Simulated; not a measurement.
**BGeH$_{5}$O: density, localisation and related maps**

```xyz
8

B    -0.4673   -0.7983   -1.1398
Ge    0.0880    0.8271    0.0279
O     0.3580   -1.3486   -2.0548
H     1.2224   -0.9191   -2.1143
H     0.0426    0.4992    1.5311
H    -0.8401    2.0360   -0.1879
H    -1.5588   -1.3140   -1.0410
H     1.5264    1.2945   -0.2927
```

Geometry: r2SCAN-D4/def2-SVP.

These are results of an electronic-structure code, isolated molecule in a Gaussian basis; Kohn-Sham density functional theory, functional PBE0, not measurements.

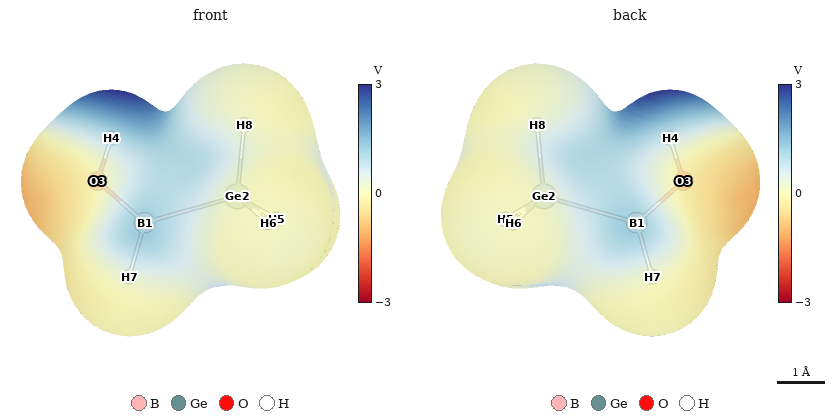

Figure 1. The molecular electrostatic potential painted on the density surface at 0.002 e/bohr³, seen from the front and from behind; red is negative and blue positive.

**Where is the surface potential most negative and most positive?**

The most negative region (about −1.0 V) lies over O3, the most positive (about +2.9 V) over H4. O3 is a likely acceptor of a hydrogen bond.

**What dipole moment does the calculation give?**

Its dipole moment is 1.07 D.

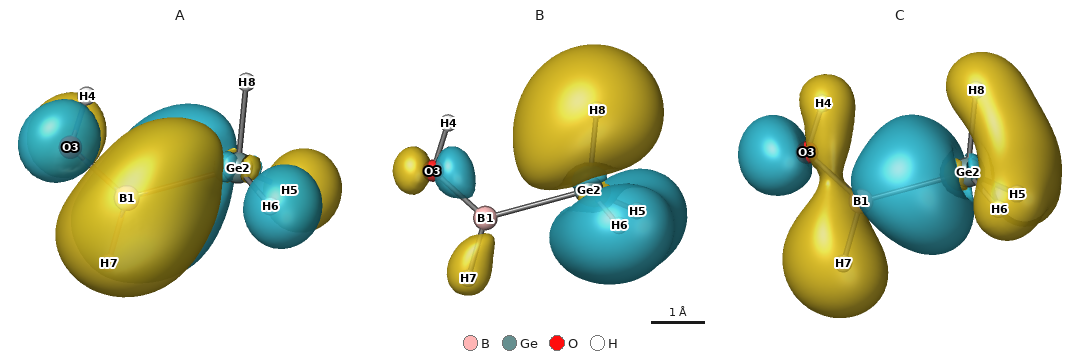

Figure 2. Three frontier orbitals at ±0.08 Å⁻³ᐟ² (yellow and cyan are the two phases), in no order.

**Order the three orbitals by energy and name them.**

B is the HOMO−1 (−9.45 eV). By Hirshfeld shares it lies mainly on Ge2 (about 40 %), H8 (about 35 %), H5 (about 10 %) and H6 (about 10 %). C is the HOMO (−7.86 eV). Its weight (Hirshfeld) is mainly on Ge2 (about 35 %), B1 (about 30 %), O3 (about 15 %) and H7 (about 10 %). A is the LUMO (−1.11 eV). Its weight (Hirshfeld) is mainly on B1 (about 50 %), Ge2 (about 20 %), O3 (about 15 %) and H7 (about 5 %).

**What is the HOMO–LUMO gap?**

6.75 eV between the orbital energies.

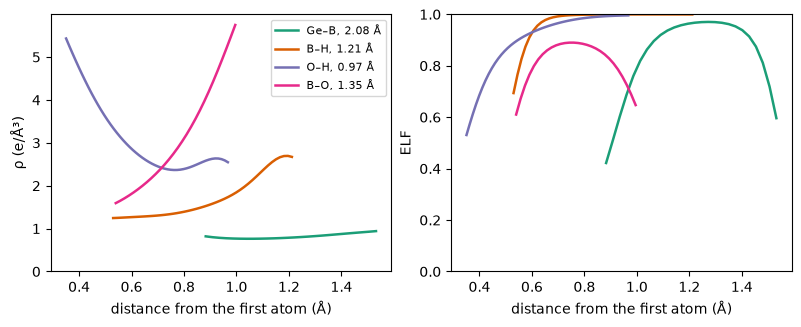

Figure 3. Total electron density and electron localisation function along straight lines between neighbouring atoms. The curves leave out the atomic cores.

**What kind of bonding do the profiles show?**

Ge–B (2.08 Å): the density is about 0.76 e/Å³ at the midpoint; the ELF peaks at about 1 between the atoms, as expected for localised, covalent bonding.
B–H (1.21 Å): ρ at the midpoint is about 1.3 e/Å³; the ELF climbs to about 1 towards the hydrogen, as it does in any bond to H (an ordinary covalent bond to hydrogen).
O–H (0.97 Å): the density is about 3.8 e/Å³ at the midpoint; the ELF climbs to about 1 towards the hydrogen (a covalent bond by its length).
B–O (1.35 Å): the density is about 2.2 e/Å³ at the midpoint; the ELF peaks at about 0.90 between the atoms; a short, strongly polar bond.

The run behind this (8 atoms in its input) took 6.3 s on one thread of Arm Neoverse V2. Launch command: `dft run input.yaml --threads 1 --pin off --max-ram 2610MiB --events-out events.jsonl --progress --plain --runs-dir runs`. The host was shared with other jobs. The program was a development build.
